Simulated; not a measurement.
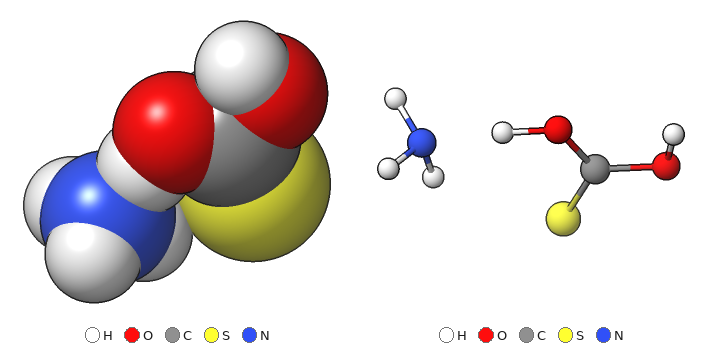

Two views of one molecule.

Computed geometry: PBE0-D4/def2-TZVP optimisation.

What does the picture show?

The species is CH5NO2S. Judged by distances it falls into 2 fragments: CH2O2S, NH3. This geometry has Cs symmetry. Coordination: 2 O bent; 1 C trigonal planar; 1 N trigonal pyramidal.

The PBE0-D4/def2-TZVP run behind this (10 atoms in its input) took 38 s (wall time) on 4 threads of Arm Neoverse V2. The host was shared, so the time is rough. The program was a development build.
